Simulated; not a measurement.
**Vibrations at V_Al-H4 in AlP (F-43m)**

Aim: the vibrational modes that V_Al-H4 brings to AlP (F-43m) at charge 0. Model: a cell of 64 host atoms with 1 Al taken out and 4 H put in, relaxed beforehand.

Main program and level: unnamed code; plane-wave PAW DFT, PBE; finite-displacement force constants among the atoms nearest to a defect, the others at rest.

## (1) The starting structure

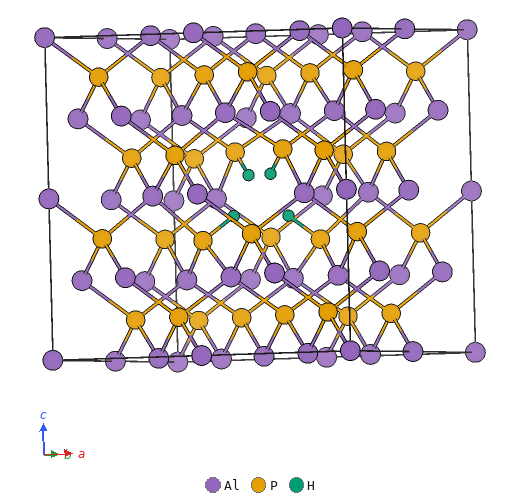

Start, viewed from a free direction; aluminium purple, phosphorus orange, hydrogen teal. Bonds to atoms that aren't drawn are left out. Some periodic images of atoms are drawn too.

The cell holds 67 atoms: 31 Al, 32 P and 4 H. Cell: a = 11.014 Å, b = 11.014 Å, c = 11.014 Å, α = 90.0°, β = 90.0°, γ = 90.0°. It derives from AlP (space group F-43m). Nearest the centre at fractional (0.500, 0.500, 0.500): H65 at 1.21 Å, H64 at 1.22 Å, H66 at 1.22 Å, H67 at 1.25 Å, P31 at 2.63 Å, P8 at 2.63 Å, P46 at 2.64 Å, P53 at 2.67 Å.

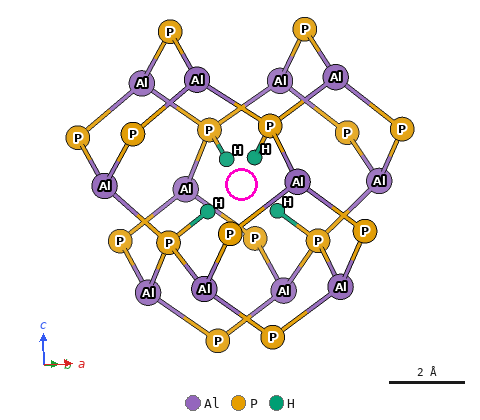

The atoms within 5 Å of the centre. A ring marks the centre wherever it is empty.

The cell's shortest repeat is 11.0 Å.

## (2) Vibrational modes, charge 0, moment 1

Displacing only the atoms next to the defect is far cheaper than the whole cell and serves for modes that stay there; each atom costs up to six self-consistent solves.

The 14 atoms nearest to the defect's starting centre are displaced in turn, the others stay at rest.

The choice cuts a shell of neighbours at 3.97 Å, so modes on the outermost atoms depend on the cut, which can also split degenerate modes.

phon.q0_M1/input.yaml reads:

```yaml
crystal:
  lattice:
    - [11.01445076, 0.0, 0.0]
    - [0.0, 0.0, -11.01445076]
    - [0.0, 11.01445076, 0.0]
  atoms:
    - { symbol: Al, position: [-0.00029298214, -0.00079959997, 0.00024731817] }
    - { symbol: Al, position: [-0.00078175182, 0.25019022056, 0.2486277469] }
    - { symbol: Al, position: [0.25066946411, -0.00128892267, 0.24860619789] }
    - { symbol: Al, position: [0.25040319514, 0.24991755808, 0.000196017] }
    - { symbol: P, position: [0.12405252476, 0.12355237349, 0.37365750424] }
    - { symbol: P, position: [0.1238981387, 0.37390678692, 0.12331607731] }
    - { symbol: P, position: [0.37438573488, 0.12328970514, 0.12319591686] }
    - { symbol: P, position: [0.36200406524, 0.36158406239, 0.36215470005] }
    - { symbol: Al, position: [0.00014656606, -0.00045957842, 0.50045229684] }
    - { symbol: Al, position: [-0.00033764266, 0.24990867613, 0.74967803848] }
    - { symbol: Al, position: [0.25046674908, -0.0006711473, 0.74956657007] }
    - { symbol: Al, position: [0.24581466205, 0.24546443914, 0.50310357442] }
    - { symbol: P, position: [0.12523644498, 0.12475688258, 0.87471821307] }
    - { symbol: P, position: [0.12427598487, 0.37459561617, 0.62492408577] }
    - { symbol: P, position: [0.37511436456, 0.1239580745, 0.62481615986] }
    - { symbol: P, position: [0.37504760792, 0.37460047666, 0.8754721421] }
    - { symbol: Al, position: [3.829476e-05, 0.49912281728, 0.0001215393] }
    - { symbol: Al, position: [-0.00015592817, 0.7511861192, 0.24829581701] }
    - { symbol: Al, position: [0.24592874852, 0.50166042157, 0.2446771357] }
    - { symbol: Al, position: [0.25070090178, 0.75094661762, 0.00074188814] }
    - { symbol: P, position: [0.12432943893, 0.62491685424, 0.37452972311] }
    - { symbol: P, position: [0.12533130924, 0.8749384034, 0.12454287069] }
    - { symbol: P, position: [0.37515487778, 0.62458411464, 0.12425145144] }
    - { symbol: P, position: [0.3751389215, 0.87513724883, 0.37488500362] }
    - { symbol: Al, position: [-0.0005222953, 0.49900944861, 0.5004424017] }
    - { symbol: Al, position: [-0.00079937657, 0.75086455322, 0.74929867306] }
    - { symbol: Al, position: [0.24569272558, 0.49646002711, 0.75415587567] }
    - { symbol: Al, position: [0.24585521207, 0.75481270352, 0.49783496627] }
    - { symbol: P, position: [0.12394023563, 0.62587444639, 0.87606481392] }
    - { symbol: P, position: [0.12391417187, 0.87619957303, 0.62562635799] }
    - { symbol: P, position: [0.36188301094, 0.63734650933, 0.63796842693] }
    - { symbol: P, position: [0.37445611048, 0.87634656882, 0.87618825156] }
    - { symbol: Al, position: [0.49970452841, -0.00052214901, 9.03346e-05] }
    - { symbol: Al, position: [0.50193345625, 0.24535857589, 0.24467620425] }
    - { symbol: Al, position: [0.75169505644, -0.00051129566, 0.24829642004] }
    - { symbol: Al, position: [0.75137818465, 0.25026823685, 0.00077915451] }
    - { symbol: P, position: [0.62539123757, 0.12390974767, 0.37454190191] }
    - { symbol: P, position: [0.62495388852, 0.37461353319, 0.12436281395] }
    - { symbol: P, position: [0.87547992311, 0.12492550644, 0.12447711912] }
    - { symbol: P, position: [0.87558116828, 0.37463597331, 0.37492385321] }
    - { symbol: Al, position: [0.49951987093, -0.00096338743, 0.50042358937] }
    - { symbol: Al, position: [0.49697054819, 0.24523380675, 0.75421063113] }
    - { symbol: Al, position: [0.75131196631, -0.00135012654, 0.74927514286] }
    - { symbol: Al, position: [0.7553502466, 0.24531526449, 0.49795107314] }
    - { symbol: P, position: [0.62639420029, 0.12344723157, 0.87607514506] }
    - { symbol: P, position: [0.63792640862, 0.36138817178, 0.63806710538] }
    - { symbol: P, position: [0.87674847126, 0.12326369372, 0.6256056946] }
    - { symbol: P, position: [0.8767222552, 0.37405452847, 0.87619707278] }
    - { symbol: Al, position: [0.49945992967, 0.49894570996, 0.00039169659] }
    - { symbol: Al, position: [0.49701969456, 0.75582568748, 0.24359216804] }
    - { symbol: Al, position: [0.75622556215, 0.49648507568, 0.24366531754] }
    - { symbol: Al, position: [0.75160369889, 0.75107929633, -5.233944e-05] }
    - { symbol: P, position: [0.63991700297, 0.63947038176, 0.36009050827] }
    - { symbol: P, position: [0.62638657444, 0.87659220852, 0.12286319008] }
    - { symbol: P, position: [0.87703198016, 0.62578624668, 0.12287534282] }
    - { symbol: P, position: [0.8772516856, 0.87681254392, 0.3737044338] }
    - { symbol: Al, position: [0.50192950009, 0.75482254854, 0.75406259849] }
    - { symbol: Al, position: [0.75531347228, 0.5016466301, 0.75402118138] }
    - { symbol: Al, position: [0.75639105672, 0.75599493558, 0.50285214366] }
    - { symbol: P, position: [0.62530659398, 0.62488158156, 0.87550552179] }
    - { symbol: P, position: [0.62499110493, 0.87510218191, 0.62481614322] }
    - { symbol: P, position: [0.87561188885, 0.62463349577, 0.62474361406] }
    - { symbol: P, position: [0.87542970651, 0.87493175829, 0.87459249563] }
    - { symbol: H, position: [0.43643424191, 0.43563935958, 0.4362116632] }
    - { symbol: H, position: [0.43619363554, 0.56304675127, 0.56401517749] }
    - { symbol: H, position: [0.56365028193, 0.43545971886, 0.56382502265] }
    - { symbol: H, position: [0.56579184203, 0.56540864938, 0.43465214261] }
  host:
    repeats: [2, 2, 2]
    atoms:
      - { symbol: Al, position: [0.0, 0.0, 0.0] }
      - { symbol: Al, position: [0.0, 0.5, 0.5] }
      # ... 6 more atoms of the perfect host
basis:
  ecutwfc: 420
  xc_grid: 2
hamiltonian:
  xc: pbe
kpoints:
  mp_grid: { grid: [1, 1, 1] }
magnetization:
  spin_polarized: true
  initial_magnetization: 1
  spin_locking: { lock_magnetization: hard }
scf:
  occupations: { method: fermi_dirac, width: 0.01 }
  max_iter: 100
output: {}
checkpoint:
  read: "../q0_M1.relax_smeared.run"
  write: "../phon.q0_M1.run"
  compress: false
  write_wavefunctions: false
  write_every: 100000
phonons:
  supercell: [1, 1, 1]
  displaced_sites: [7, 11, 26, 27, 30, 41, 45, 52, 56, 57, 63, 64, 65, 66]
```

Run with:

```console
$ dft run input.yaml --threads 4 --pin off --max-ram 7536MiB --backend cpu --events-out ev --progress --plain --runs-dir out
```

Numbers of over 12 decimals in the logs are rounded to 6 here.

Log:

```text
[... repeated set-up lines and file paths are left out, and long positions are rounded to six places ...]
Engine: dft, aarch64-unknown-linux-gnu
Pseudopotentials: kind: paw
Pseudopotential: Al, paw, valence charge 3, recommended cutoff 420 eV (normal), Al.paw
Pseudopotential: P, paw, valence charge 5, recommended cutoff 420 eV (normal), P.paw
Pseudopotential: H, paw, valence charge 1, recommended cutoff 420 eV (normal), H.paw
Functional definition: PBE
  parameter kappa = 0.804
  parameter beta = 0.066725
  exchange = pbe_x(kappa = kappa, mu = beta*pi^2/3)
  correlation = pbe_c(beta = beta)
Crystal: 67 atoms, lattice volume = 1336.253 Å³
Basis set: ecut = 420 eV, 26001 PW (Γ), exchange–correlation on 150×150×150 points (8 copies of the dense FFT grid, shifted against one another)
Bands: 196, of which v1, the nominal top of the filled ones, is band 129 counted from 1 (128 counted from 0)
Symmetry: 1 space group operations
k-points: 1
Non-local potential: Al, projectors of the file, l = 0: 2, l = 1: 2, l = 2: 1
Non-local potential: P, projectors of the file, l = 0: 2, l = 1: 2, l = 2: 2
Non-local potential: H, projectors of the file, l = 0: 2, l = 1: 1
PAW form: soft (Blöchl's): semilocal exchange-correlation on the pseudo side does not see the compensation charge
PAW one-centre angular grid: Al, 110 points (default); XC on 64 Gauss nodes
PAW one-centre angular grid: P, 110 points (default); XC on 64 Gauss nodes
PAW one-centre angular grid: H, 110 points (default); XC on 64 Gauss nodes
Initial density: read from a saved state, or passed on in memory by an earlier SCF of this step, an earlier step, the calling program or the single point that the run made first
Stability of the state it starts from, as read at its close in the collinear treatment: not read negative (Ritz values of 1 − χ₀K, real part plus size of imaginary part, from 0.95 to 1.2, by its mixing steps under no symmetry); [...]
Starting moments: Σ|m| = 1 μB on 67 of 67 sites; this step starts from the density that it was given
Initial wavefunctions: those read from a saved state, or passed on in memory by an earlier step or the calling program
Functional: x = pbe(κ = 0.804, μ = 0.219515), c = pbe(β = 0.066725)
iter 1 solved again at ethr=1.02e-12 eV; its pass at ethr=3.10e-3 eV (dr2=2.61e-9 eV) is discarded
SCF iter   1: F=—  HF=-40942.833743 eV  |F-HF|=—  |Δ(HF+E_count)|=         —  Δρ=1.39e-7 (↑1.39e-7 ↓1.22e-7)  dr2=2.60e-9  dr2_m=7.43e-12  M=1.000 μB ∫|m|=1.176 μB  β_m=0.30  ethr=1.02e-12  ⟨swp⟩=3.0  Hψ=1358  notcnv=0
preconditioner: auto → Resta (q_TF=auto, 2.073 Å⁻¹)  ε∞=4.6  [insulator: Δε(μ)=0.155 eV  Ē_g=8.612 eV  σ=0.010 eV  W_gap=1.00  n_scr=202 (ndim 8)  ℏωp=16.3 eV  f_vac=0.000  D(μ)=0.12/eV (n_scr^D=0)  ε∞_Penn≈4.6]
spin=Collinear: Resta preconditioning applied to the charge; magnetization (m = ρ↑ − ρ↓) channel mixes plain (no charge-response kernel on spin).
SCF iter   2: F=—  HF=-40942.833743 eV  |F-HF|=—  |Δ(HF+E_count)|=  1.38e-10  Δρ=1.07e-7 (↑1.07e-7 ↓9.14e-8)  dr2=1.36e-9  dr2_m=4.74e-12  M=1.000 μB ∫|m|=1.176 μB  β_m=0.65  ethr=1.01e-12  ⟨swp⟩=1.0  Hψ=392  notcnv=0
SCF iter   3: F=—  HF=-40942.833743 eV  |F-HF|=—  |Δ(HF+E_count)|=  5.97e-10  Δρ=3.62e-8 (↑3.62e-8 ↓3.09e-8)  dr2=1.33e-10  dr2_m=6.99e-13  M=1.000 μB ∫|m|=1.176 μB  β_m=0.82  ethr=1.00e-12  ⟨swp⟩=2.5  Hψ=615  notcnv=0
SCF iter   4: F=-40942.833743 eV  HF=-40942.833743 eV  |F-HF|=7.28e-12  |Δ(HF+E_count)|=  1.24e-10  Δρ=8.60e-9 (↑8.60e-9 ↓8.19e-9)  dr2=1.05e-11  dr2_m=5.76e-14  M=1.000 μB ∫|m|=1.176 μB  ethr=1.00e-12  ⟨swp⟩=4.5  Hψ=1239  notcnv=0
SCF 1 converged in 4 iterations: F = -40942.833743 eV  dr2 = 1.05e-11
[...]
SCF 2 converged in 7 iterations: F = -40942.833710 eV  dr2 = 4.83e-12
[...]
SCF 3 converged in 3 iterations: F = -40942.833710 eV  dr2 = 4.61e-12
[...]
SCF 82 converged in 8 iterations: F = -40942.833719 eV  dr2 = 5.34e-13
[...]
SCF 83 converged in 3 iterations: F = -40942.833701 eV  dr2 = 3.82e-12
[...]
SCF 84 converged in 8 iterations: F = -40942.833708 eV  dr2 = 6.71e-13
[...]
SCF 85 converged in 3 iterations: F = -40942.833707 eV  dr2 = 3.90e-12
SCF converged after 4 iterations
Stability checked in part: among states of this total moment the steps that led to this state did not find it unstable. No probe was made; neither looks for a lower state of another moment (fixed_total_moment; see scf.lower_state_search)
Magnetization: 1.0000 μB (129.0000 up, 128.0000 down)
Absolute magnetization: 1.1815 μB (∫|ρ↑−ρ↓|, with the PAW one-centre terms)
Spin contamination: 0.0021 ħ² per cell (⟨S²⟩ above its minimum at these occupations)
Per-site moments (μB) at R_I (Å): [(0.00345164, 0.981555), (0.00352388, 0.978858), (0.00352557, 0.978913), [... 64 left out ...]
Free energy (F): -40942.833743 eV
Harris-Foulkes:  -40942.833743 eV  (|F-HF|=7.28e-12)
Internal energy: -40942.833638 eV  (E = F + TS)
E sigma→0 (E₀):  -40942.833691 eV
Entropy (-TS):   -0.000105 eV (-0.002 meV/atom)
Fermi energy:    6.329099 (↑ 6.329691, ↓ 5.558296) eV
--- Per-component energies (eV) ---
  E_band       = 76.233873
  E_kinetic    = 3032.810478
  E_local      = -2818.043365  (includes V_loc(G=0)·N_el)
  E_nonlocal   = 1417.804339
  E_hartree    = 850.181714
  E_xc         = -3242.540065
  E_vxc        = -2895.547090  (∫ρ·V_xc dr)
  E_paw        = -32714.350676  (= ΣΔE_a)
  E_vpaw       = -361.149072  (= ΣTr[D̂ρ^β])
  E_aug_tail   = -0.004837  (compensation charges beyond the density's cutoff)
  E_ewald      = -7468.691226
  E_smearing   = -0.000105  (= −TS)
  E_closure    = 0.000000  (closes the sum)
  Σ components = -40942.833743   (vs F -40942.833743, Δ=0.00e0)
--- Forces (eV/Å), atoms counted from 1 ---
  atom   1  Al     0.00033876    -0.00053646    -0.00073219
  atom   2  Al    -0.00009696     0.00286892     0.00060800
  [... 5 atoms left out ...]
  atom   8  P      0.00064577    -0.00027345     0.00017372
  [... 3 atoms left out ...]
  atom  12  Al    -0.00045020    -0.00275951     0.00434590
  [... 14 atoms left out ...]
  atom  27  Al     0.00003874     0.00213226    -0.00085082
  [... 3 atoms left out ...]
  atom  31  P      0.00239653    -0.00076710     0.00176039
  [... 14 atoms left out ...]
  atom  46  P     -0.00364786    -0.00486315    -0.00432841
  [... 6 atoms left out ...]
  atom  53  P     -0.00062422     0.00110595     0.00018799
  [... 10 atoms left out ...]
  atom  64  H     -0.00049509     0.00043517    -0.00201265
  atom  65  H     -0.00142803    -0.00100719    -0.00160855
  atom  66  H      0.00279397     0.00209125     0.00143544
  atom  67  H     -0.00137290    -0.00122867     0.00106161
  max |Σ_I F_I| component: 7.46e-6 eV/Å
--- Band table (eV) ---
  k-point 0 ↑: bands = ["-6.7690", "-6.0747", "-6.0330", "-6.0327", [... 188 left out ...] "10.6606", "10.6793", "10.6835", "10.7550"]
  k-point 0 ↓: bands = ["-6.7580", "-6.0653", "-6.0247", "-6.0243", [... 188 left out ...] "10.7001", "10.7006", "10.7213", "10.7721"]
--- Phonons: 84 displaced members + reference (amplitude 0.0025 Å, Σ member SCF iterations 454) ---
  symmetry images taken by strict's conditions (phonons.symmetry_images: auto; settled by no image being taken that strict refuses)
  force constants formed among 14 of 67 sites (P 7, Al 11, Al 26, Al 27, P 30, Al 41, P 45, P 52, Al 56, Al 57, H 63, H 64, H 65, H 66); the other 53 at rest. The modes move the named sites alone.
  the frequencies, the zero-point energy and the sums are of the block with the acoustic sum rule laid on its rows. Row sums over every site: 2.0e-4 eV/Å² at the most
  transpose residual: 9.3e-5 eV/Å²
  largest component of a force at the reference: 4.9e-3 eV/Å on a named site, 5.8e-3 eV/Å on a site at rest
  frequencies among the named sites at Γ of the cell (cm⁻¹): 170.41 171.24 172.72 177.64 177.93 189.17 218.73 240.30 266.70 296.03 297.37 300.84 308.04 311.21 313.01 316.35 320.64 324.98 326.64 334.06 335.53 343.46 345.52 348.03 367.39 384.87 393.41 402.34 [...]
  unstable modes among the named sites: 0
  frequencies as built, with no sum rule (cm⁻¹): 170.41 171.24 172.72 177.64 177.93 189.17 218.73 240.30 266.70 296.04 297.38 300.84 308.04 311.21 313.01 316.35 320.64 324.98 326.64 334.06 335.53 343.46 345.51 348.03 367.39 384.87 393.41 402.34 404.50 405.84 [...]
  zero-point energy: 1.433821 eV/cell   skipped modes (ω ≤ 0): 0
  not written: the harmonic force-constant file, the file of eigenvectors (these modes' are written with the force constants), the density of states and the dispersion, which are of every site
```

The job ended after 11 min (4 threads of Arm Neoverse V2, shared host; peak memory 1.9 GiB; 42 min of CPU time).

In the SCF lines HF is the Harris–Foulkes energy and dr2 the Hartree energy of the density residual, in eV; the loop may stop once dr2 is under the threshold and the program's other checks hold. Hψ counts applications of the Hamiltonian.

Frequencies (cm⁻¹): 170, 171, 173, 178, 178, 189, 219, 240, 267, 296, 297, 301, 308, 311, 313, 316, 321, 325, 327, 334, 336, 343, 346, 348, 367, 385, 393, 402, 404, 406, 531, 531, 544, 582, 585, 586, 603, 607, 2390, 2397, 2398, 2411.

The highest modes, neighbours within 0.3 cm⁻¹ together, with the atoms that hold the largest share of the mass-weighted motion:

```
mode (cm⁻¹)  modes  mostly on  share
       2411      1  4 H atoms   0.97
       2398      1  3 H atoms   0.97
       2397      1  3 H atoms   0.97
       2390      1        H67   0.84
        607      1  3 H atoms   0.89
        603      1  4 H atoms   0.94
        586      1  4 H atoms   0.92
        585      1  4 H atoms   0.92
        582      1  3 H atoms   0.90
        544      1  3 H atoms   0.86
        531      1  4 H atoms   0.84
        531      1  4 H atoms   0.84
```

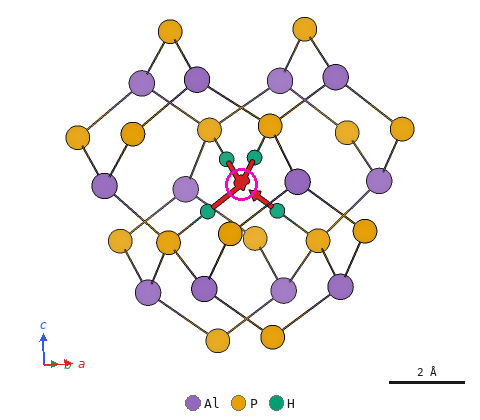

Displacements in the mode at 2411 cm⁻¹; arrows are exaggerated. A ring marks the centre wherever it is empty.

## (3) What came out

```
atoms displaced      : 14
highest modes        : 2411, 2398, 2397, 2390 cm⁻¹
highest mode lies on : 4 H atoms, share 0.97
```

What this shows: The highest mode among the displaced atoms lies at 2411 cm⁻¹, with a share of 0.97 on 4 H atoms. More than 3 % above the host's highest zone-centre mode (482 cm⁻¹, from a linear-response run of the host's unit cell, which may be at another functional or a lower cutoff, so it is good to some per cent) lie 2411 cm⁻¹ (4 H atoms), 2398 cm⁻¹ (3 H atoms), 2397 cm⁻¹ (3 H atoms), 2390 cm⁻¹ (H67), 607 cm⁻¹ (3 H atoms), 603 cm⁻¹ (4 H atoms) and 6 more. A mode above the host's spectrum can't spread into the crystal, and holding atoms can only lower the highest mode, so that one is local unless the host has higher modes off the zone centre. In the relaxed cell the nearest neighbours of H64 are P8 at 1.42 Å, H66 at 1.98 Å and H65 at 1.99 Å. Limits: harmonic modes at zero temperature, the far atoms held, one cell of 67 atoms sampled at the zone centre, and PBE's own bond lengths, which move frequencies by a few per cent.

[Logs are printed without paths, hosts, clocks, repeated set-up lines and the standing remarks that a program may print on its own settings, such as how far it seeks lower states.]

[Hosts, paths, dates, database ids (printed as entryN), source tags and the programs' standing remarks are cut or masked in the printed files.]

[For some hosts the program warned that the k-mesh of the response run may be too coarse for force constants and the static dielectric constant; such warnings are not shown here.]
